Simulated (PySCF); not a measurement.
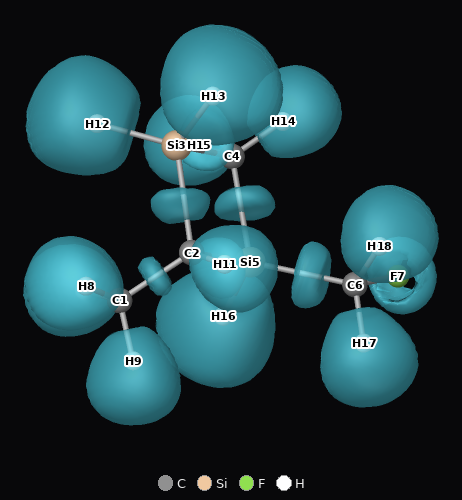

C₄H₁₁FSi₂. Isosurface of the electron localisation function at 0.85 (cyan), seen at a tilt. Only the valence region is drawn (cores and ρ < 0.01 e/Å³ removed).

Geometry: GFN2-xTB.

These are results of PBE0/pcSseg-1, SCF density, gas phase, non-relativistic in PySCF, not measurements.

```xyz
18

C    -1.2898   -1.9024   -0.5819
C    -0.5796   -0.7283    0.0814
Si   -1.5684    0.9285    0.1269
C    -0.1844    1.7049   -0.9559
Si    0.8333    0.0812   -0.9479
C     2.4610    0.2131    0.0583
F     3.3624    1.0267   -0.6013
H    -2.1543   -2.2141    0.0025
H    -0.6229   -2.7577   -0.6807
H    -1.6361   -1.6292   -1.5760
H    -0.2552   -1.0521    1.0728
H    -2.8770    0.8561   -0.5239
H    -1.7068    1.5169    1.4607
H     0.3136    2.5660   -0.5194
H    -0.5181    2.0132   -1.9424
H     1.1444   -0.5253   -2.2455
H     2.9595   -0.7502    0.1872
H     2.3095    0.6592    1.0440
```

> Describe the localisation domains.

The ELF exceeds this value in one region between bonded C–C atoms (shared pairs), five regions between bonded C–Si atoms (shared pairs), eleven regions around hydrogen nuclei and one region wrapped around F (its lone pairs, merged into a ring or cap).

Values along some short contacts:
C–F (1.38 Å): the ELF peaks at about 0.85 between the atoms, as expected for a polar covalent bond. C–C (1.52 Å): the ELF peaks at about 0.95 between the atoms (a shared electron pair).

Timing: the PBE0/pcSseg-1 NMR shielding run behind this (18 atoms in its input) took 37 s on one thread of Arm Neoverse V1, with a peak memory of 0.85 GiB. The host was shared, so the time is rough.
